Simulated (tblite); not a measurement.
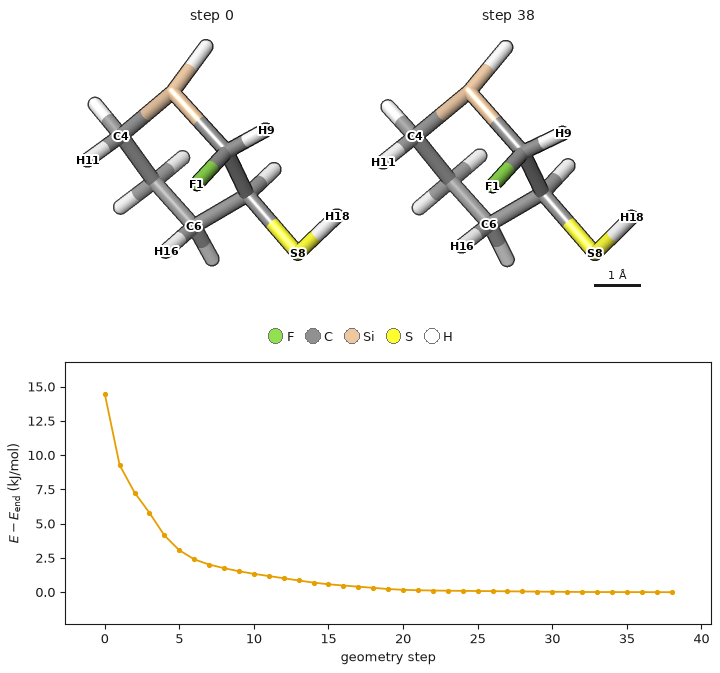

First and last geometry of a relaxation of C5H10FSSi (multiplicity 2), with the history of the run. A stick model, seen at a tilt.

All numbers below come from GFN2-xTB geometry optimisation, gas phase in tblite 0.8.0. 

Q: What do the curves and the structures tell?

A: It converged. An H atom moves most after the best rigid fit: 0.14 Å. Largest moves by element: H 0.14 Å, S 0.13 Å, Si 0.09 Å, C 0.06 Å, F 0.05 Å. Some distances before and after: C–Si 1.870 → 1.928 Å, C–C 1.549 → 1.524 Å, H–Si 1.490 → 1.469 Å, C–H 1.108 → 1.092 Å. Bond angles that change, for instance: C–Si–H 107.8° → 113.9°, Si–C–C 113.6° → 108.3°, Si–C–C 113.5° → 109.3°. The energy falls by 14.5 kJ/mol in 38 geometry steps. The run took 0.48 s on 1 thread of Arm Neoverse N1, with other jobs on the host.
